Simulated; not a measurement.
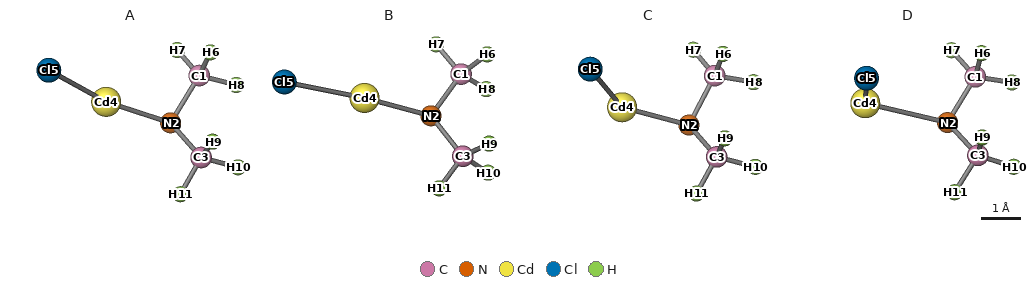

4 geometries from one relaxation of C2H6CdClN (coarse preliminary run), in shuffled order. The picture is a ball-and-stick view, seen at a tilt.

The start comes from a force field.

All numbers below come from RKS PBE-D4/def2-SVP. (force threshold 0.03 eV/Å; at most 200 steps)

> Put them in the order of the run, from the start to the converged end.

D, C, A, B. They are steps 0, 4, 7, 13, at +39.157 eV, +0.577 eV, +0.204 eV relative to the last. The energy falls by 39.157 eV in 13 geometry steps. Largest force component: 110 eV/Å at the start, 0.011 eV/Å at the end. The largest move after the best rigid fit is that of Cl5, 1.67 Å. By element the largest moves are Cl 1.67 Å, H 0.68 Å, Cd 0.51 Å, N 0.39 Å, C 0.12 Å. Among the contacts that change: Cd4–Cl5 1.311 → 2.300 Å, N2–Cd4 2.463 → 2.028 Å, C1–H7 1.155 → 1.110 Å, C1–N2 1.407 → 1.450 Å. Bond angles that change, for instance: N2–Cd4–Cl5 118.1° → 173.3°, C3–N2–Cd4 109.0° → 118.1°, C1–N2–Cd4 109.9° → 118.1°.

Run time: the run behind this (11 atoms in its input) took 23 s (wall time) on 4 threads of Arm Neoverse V2. Launch command: `dft run in.yaml --threads 4 --pin off --events-out ev --progress --plain --max-ram 11315MiB`. The host was shared with other jobs. The program was a development build.
